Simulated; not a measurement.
# Abstraction of Br: CHBrI2 + CH2F → CHI2 + CH2BrF

Gas-phase species: CHBrI2 (bromodiiodomethane) `BrC(I)I`, singlet; CH2F `[CH2]F`, doublet; CHI2 `I[CH]I`, doublet; CH2BrF (bromofluoromethane) `FCBr`, singlet. A radical takes Br: the energy is the difference in strength between two C–Br bonds in different surroundings.

Shapes, held fixed at every level: PBE0-D4/def2-TZVP. Programs: an electronic-structure code. The zero-point and thermal change to 298 K, harmonic and unscaled (PBE0-D4/def2-TZVP), is +3.9 kJ/mol.

| level | kind | ΔH(298 K) (kJ/mol) | less CCSD(T)/def2-TZVPP |
| --- | --- | --- | --- |
| MP2/def2-SVP | perturbation theory | -26.8 | +19.1 |
| SPW92/def2-TZVPP | LDA | -58.0 | -12.1 |
| r2SCAN-D4/def2-TZVPP | meta-GGA | -51.7 | -5.8 |
| BHLYP-D4/def2-TZVPP | global hybrid | -45.1 | +0.8 |
| r2SCAN0-D4/def2-TZVPP | global hybrid | -51.2 | -5.3 |
| wB97M-V/def2-TZVPP | range-separated hybrid | -46.0 | -0.1 |
| CCSD(T)/def2-SVP | coupled cluster or CI | -41.8 | +4.1 |
| CCSD(T)/def2-TZVPP | coupled cluster or CI | -45.9 | 0.0 |

The highest level, CCSD(T)/def2-TZVPP, gives ΔH(298 K) = -45.9 kJ/mol; the levels span -58.0 to -26.8. The column of differences is taken from that level and isn't an error. No measured value is set beside it here. Spin contamination: CHI2 (⟨S²⟩ up to 0.78). Open shells run unrestricted. For atoms past krypton def2 sets carry core potentials with scalar relativity. Relativity is left out for Br. Outer-core shells of Br, I are correlated, in sets that cover them unevenly.

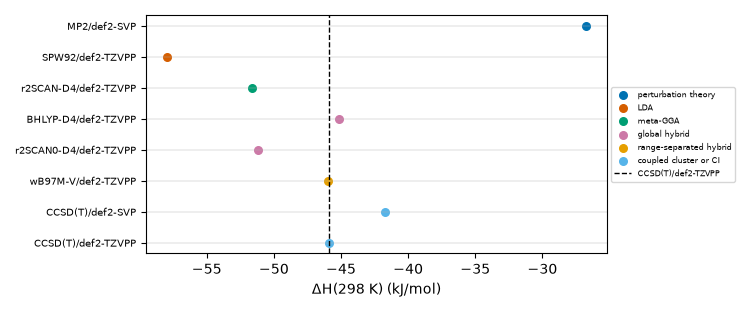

The values of the table, level by level.

Cost: 32 timed runs behind this (inputs of 4 to 5 atoms) needed 0.45 s to 4.8 min of wall time each (median 5.1 s), on 2 to 4 threads (processor not recorded). Among them: BHLYP-D4/def2-TZVPP single point (4 runs), 0.75 to 7 s each; CCSD(T)/def2-SVP single point (4 runs), 0.6 to 14 s each; wB97M-V/def2-TZVPP single point (4 runs), 2.9 to 19 s each; CCSD(T)/def2-TZVPP single point (4 runs), 2.9 s to 4.8 min each. This isn't a like-for-like benchmark. The program was a development build.
